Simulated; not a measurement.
C$_{2}$H$_{3}$Al$_{2}$F (SMILES [F][AlH][C]#[C][AlH2])

Input file:

```
crystal:
  periodic: [false, false, false]
  atoms:
    - {symbol: C, position_ang: [1.084734, 0.523924, -0.258554]}
    - {symbol: C, position_ang: [0.474205, -0.437316, -0.712241]}
    - {symbol: Al, position_ang: [1.997601, 2.013097, 0.481932]}
    - {symbol: Al, position_ang: [-0.462324, -1.939909, -1.443538]}
    - {symbol: F, position_ang: [3.314838, 2.608416, -0.357814]}
    - {symbol: H, position_ang: [-1.663636, -1.670145, -2.426886]}
    - {symbol: H, position_ang: [1.598230, 2.715036, 1.819471]}
    - {symbol: H, position_ang: [0.000942, -3.388283, -1.030600]}
basis:
  gaussian:
    orbitals: def2-TZVPD
hamiltonian:
  xc: pbe0
output: {forces: true, orbitals: {seedname: orbitals}}
```

Run with:

```sh
dft run input.yaml --threads 2 --pin off --max-ram 4350MiB --events-out events.jsonl --progress --plain --runs-dir runs
```

Geometry: B3LYP-D3(BJ)/6-311G**.

Level of theory: isolated molecule in a Gaussian basis; Kohn-Sham density functional theory, functional PBE0.

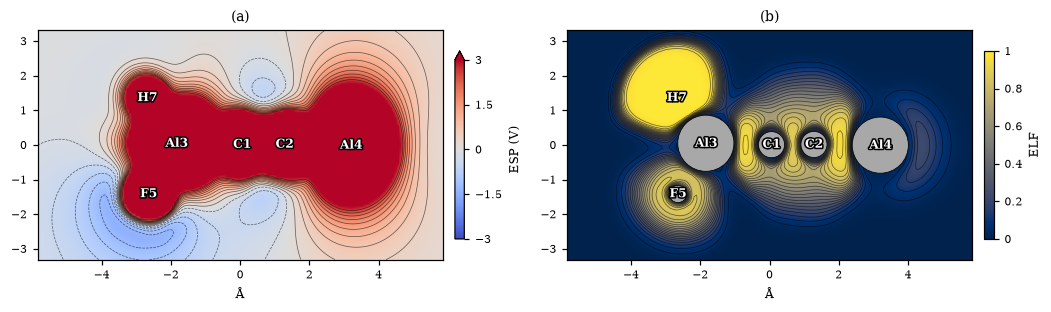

Figure 1. (a) electrostatic potential; (b) electron localisation function on the plane of atoms C1, Al3 and H7. Grey discs cover the atomic cores in the ELF map.

Q: What do the fields say about this system?

A:
- Atoms in the plane: C, Al, F and H.
- C–C (1.23 Å): the ELF peaks at about 0.90 between the atoms; a short, multiple covalent bond.
- Al–F (1.67 Å): the ELF peaks at about 0.85 in the valence shell of F, 0.6 Å from its nucleus, and is about 0.35 at the midpoint.
- C–Al (1.90 Å): the ELF peaks at about 0.95 between the atoms; a polar covalent bond.
- Al–H (1.56 Å): the ELF climbs to about 1 towards the hydrogen.
- The ELF also peaks beside F5, away from the bonds: lone-pair regions.
- In this plane, outside the dense part of the molecule, the potential is most negative (−1.5 V) near F5.

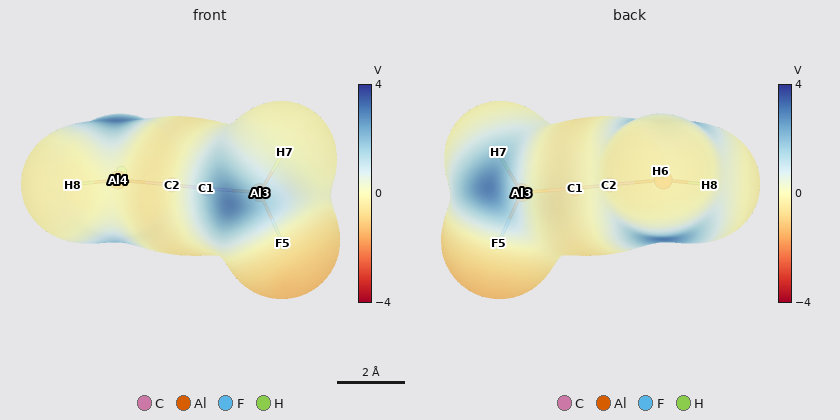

Figure 2. The molecular electrostatic potential painted on the density surface at 0.001 e/bohr³, seen from the front and from behind; the colour scale runs from red (negative) to blue (positive).

Q: Where is the surface potential most negative and most positive?

A: The most negative region (about −1.2 V, or −28 kcal/mol for a unit charge) lies over F5, the most positive (about +3.0 V, or +69 kcal/mol for a unit charge) over Al3 and Al4.

Q: What dipole moment does the calculation give?

A: Its dipole moment is 1.73 D.

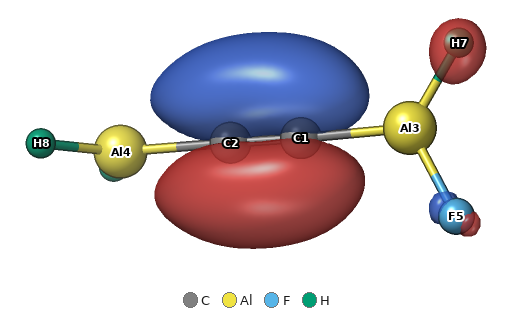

Figure 3. The HOMO−1 at ±0.1 Å⁻³ᐟ² (red and blue are the two phases), seen at a tilt.

Q: Describe this orbital and give its energy.

A: By Hirshfeld shares it lies mainly on C2 (about 45 %) and C1 (about 40 %); π-bonding across C2–C1. Its energy is −8.49 eV.

The run behind this (8 atoms in its input) took 18 s of wall time on 2 threads of AMD EPYC (Zen 3). The host was shared, so the time is rough. The program was a development build.
